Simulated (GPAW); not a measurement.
# Transmission: CO in line between two Cu chains

The transmission of CO in line between two Cu chains, at zero bias (PBE in GPAW, DZP basis). The scale is logarithmic. The atoms stand where they were built, without relaxation. Both spins are treated alike.

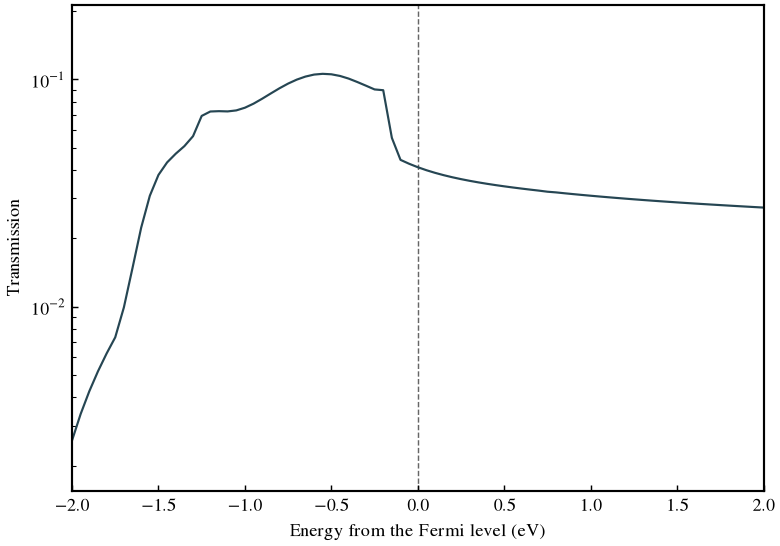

At the Fermi level the lead offers one channel for each spin, of which 0.0411 gets through. That makes a conductance of 0.0411 G₀ (G₀ = 2e²/h). Over the window the transmission spans 1.6 powers of ten, from 0.0026 at −2.0 eV to 0.11 at −0.6 eV. The leads are straight, evenly spaced chains, which a free chain of such atoms needn't be.

Values given without a source come from calculations.

Cost of the run (GPAW, transmission, PBE, LCAO, Cu10CO, 12 atoms, k-mesh 1×1×3, basis dzp, transverse mesh 1×1): 70 s of wall time on 1 thread of Intel Xeon Platinum 8375C at 2.90GHz (Ice Lake), shared host.
